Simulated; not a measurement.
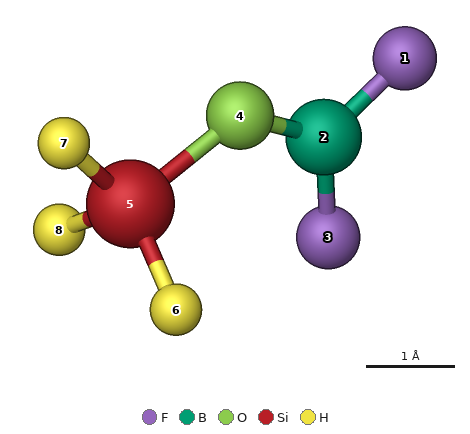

The input geometry (ball-and-stick view, seen at a tilt; atoms are numbered from 1 in the order of the input). Bond lengths as drawn: B–F 1.31 to 1.32 Å, B–O 1.33 Å, H–Si 1.42 Å and O–Si 1.67 Å.

**BSiH$_{3}$OF$_{2}$: frequency calculation**

System: BSiH$_{3}$OF$_{2}$, SMILES FB(F)O[SiH3].
Method: HF/STO-3G, RHF.

The geometry was optimised with HF/STO-3G. Figures and captions count atoms from 1; the log counts them from 0 in places.

**Log**
```
Functional definition: HF
  name "HF"
  exchange = exact_x
  correlation = 0
461 factors; integrals over basis functions are off by at most 1.6e-5 eV
mean field evaluation 1: about -15830.0280 eV, gradient 2.9e1 eV
mean field evaluation 2: about -15830.1056 eV, gradient 2.9e1 eV
mean field evaluation 4: about -15832.9893 eV, gradient 1.4e0 eV
mean field evaluation 8: about -15832.9961 eV, gradient 2.8e-2 eV
mean field -15832.99614124 eV, -581.8518762003 hartree, gradient 4.5e-5 eV, S^2 0.000000; 0 other end points of the search recorded, 0 dependent functions left out
the calculation of the forces begins
reference -15832.99614124 eV, -581.8518762003 hartree; 24, 24 occupied and 8, 8 virtual orbitals, 461 factors
these checks for a lower state are left out or cut short: stability, starts, cluster_reference, orbital_swaps, neighbouring_geometries, increment
461 factors; integrals over basis functions are off by at most 1.6e-5 eV
mean field evaluation 16: about -15832.9960 eV, gradient 1.2e-6 eV
mean field -15832.99602710 eV, -581.8518720056 hartree, gradient 1.5e-6 eV, S^2 0.000000; 0 other end points of the search recorded, 0 dependent functions left out
[... from here on the field's lines of each further geometry are left out, up to the last ...]
the calculation of the forces begins
reference -15832.99608938 eV, -581.8518742947 hartree; 24, 24 occupied and 8, 8 virtual orbitals, 461 factors
these checks for a lower state are left out or cut short: stability, starts, cluster_reference, orbital_swaps, neighbouring_geometries, increment
461 factors; integrals over basis functions are off by at most 1.6e-5 eV
mean field -15832.99608897 eV, -581.8518742795 hartree, gradient 1.5e-6 eV, S^2 0.000000; 0 other end points of the search recorded, 0 dependent functions left out
the calculation of the forces begins
reference -15832.99608897 eV, -581.8518742795 hartree; 24, 24 occupied and 8, 8 virtual orbitals, 461 factors
Total energy: -15832.99614124 eV, -581.8518762003 hartree
Atom 0 at     1.591621    -1.951127     1.097989 Å, force     0.000460    -0.000969     0.000380 eV/Å
Atom 1 at     0.584224    -1.224430     0.667721 Å, force     0.000776     0.000361     0.000162 eV/Å
Atom 2 at    -0.640431    -1.683114     0.862750 Å, force    -0.000326    -0.000146    -0.000019 eV/Å
Atom 3 at     0.805747    -0.064044     0.056029 Å, force    -0.001229     0.001256    -0.000775 eV/Å
Atom 4 at    -0.333187     0.991205    -0.555217 Å, force     0.000851     0.001333    -0.000643 eV/Å
Atom 5 at    -1.188530     1.441526     0.489957 Å, force    -0.000219    -0.000171    -0.000044 eV/Å
Atom 6 at     0.377144     2.088880    -1.113395 Å, force    -0.000053    -0.001516     0.000832 eV/Å
Atom 7 at    -1.104488     0.343904    -1.561635 Å, force    -0.000261    -0.000148     0.000107 eV/Å
Dipole moment:    -0.206182     0.290837    -0.164070 e Å
Vibrations: 71.19 131.05 144.05 458.83 550.60 722.38 794.48 870.27 901.82 1135.56 1206.39 1217.25 1221.22 1651.54 1726.55 2866.36 2911.52 2923.65 cm⁻¹, zero-point energy 1.333121 eV
```

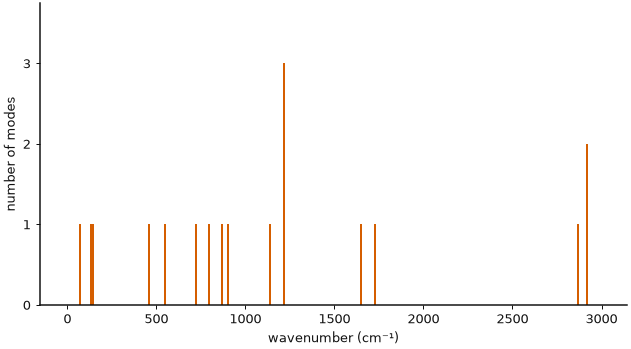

Harmonic vibrational wavenumbers from the force constants; neighbouring modes closer than 13 cm⁻¹ are counted in one stick. 18 modes from 71 to 2924 cm⁻¹, none imaginary.

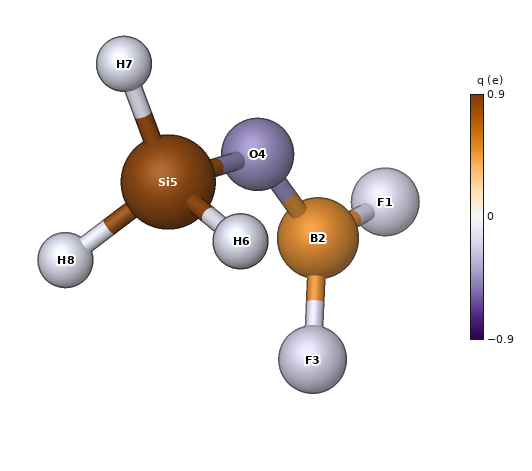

Mulliken charges, as the colour of each atom (ball-and-stick view, seen at a tilt; atoms are numbered from 1 in the order of the input; Mulliken charges depend strongly on the basis). By element: F −0.24 to −0.23, B +0.60, O −0.52, Si +0.86 and H −0.16 e.

This output came from the following input.

**Input file**
```yaml
crystal:
  periodic: [false, false, false]
  atoms:
    - {symbol: F, position_ang: [1.591621, -1.951127, 1.097989]}
    - {symbol: B, position_ang: [0.584224, -1.224430, 0.667721]}
    - {symbol: F, position_ang: [-0.640431, -1.683114, 0.862750]}
    - {symbol: O, position_ang: [0.805747, -0.064044, 0.056029]}
    - {symbol: Si, position_ang: [-0.333187, 0.991205, -0.555217]}
    - {symbol: H, position_ang: [-1.188530, 1.441526, 0.489957]}
    - {symbol: H, position_ang: [0.377144, 2.088880, -1.113395]}
    - {symbol: H, position_ang: [-1.104488, 0.343904, -1.561635]}
basis:
  gaussian:
    orbitals: STO-3G
hamiltonian:
  xc: hf
phonons:
  temperatures: {t_min: 298.15, t_max: 298.15, t_step: 1}
```

Launch command:
```bash
dft run molecule.yaml --threads 1 --pin off --max-ram 3480MiB --events-out events.jsonl --progress --plain --runs-dir runs
```

**Summary**

```csv
quantity,value
outcome,converged
total energy,−581.851876 hartree
basis functions,32
largest force,0.002 eV/Å
zero-point energy,0.048991 hartree
dipole moment,1.89 D
"wavenumbers, lowest and highest",71 and 2924 cm⁻¹
hardware,"1 thread of AMD EPYC (Zen 5), 16 GiB of memory available, shared host"
wall time,11 s
peak memory,0.096 GiB
```
